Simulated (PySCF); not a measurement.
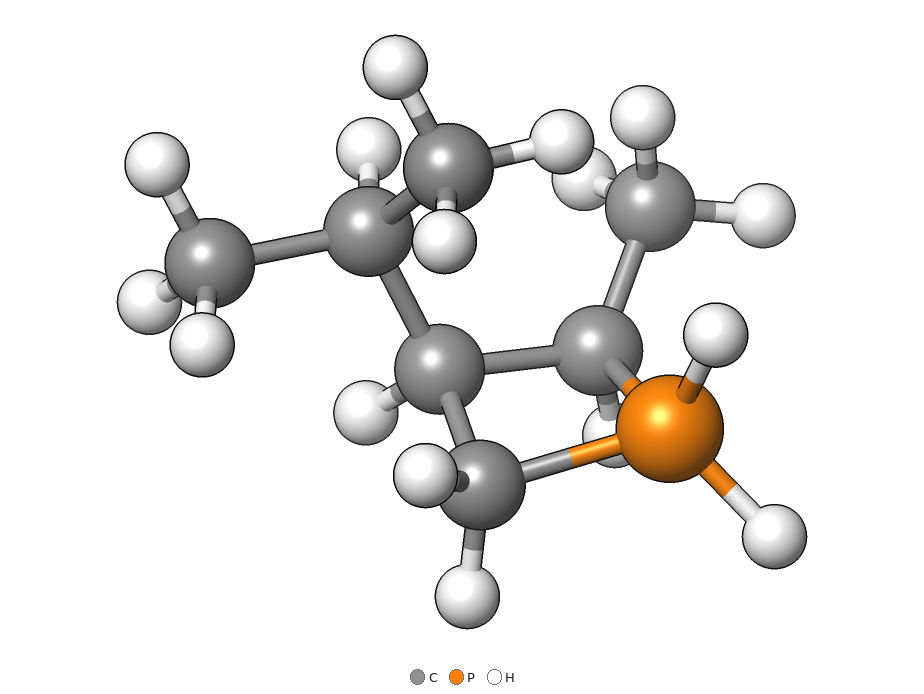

State: charge +1, singlet. The geometry was computed by an optimisation with GFN2-xTB. No frequency run is at hand to confirm it as a minimum. Method: PBE0/pcSseg-1, gas phase (PySCF 2.14.0).

### What is the HOMO–LUMO gap?

7.64 eV.

### What is the HOMO energy (Kohn–Sham orbital)?

−13.02 eV.

The geometry is semi-empirical. Around P such bond lengths and angles can be off by a tenth of an ångström or more and by several degrees, and values that hang on the shape move with them.

Run time: the PBE0/pcSseg-1 NMR shielding run behind this (24 atoms in its input) took 3.4 min of wall time on one thread (processor not recorded).
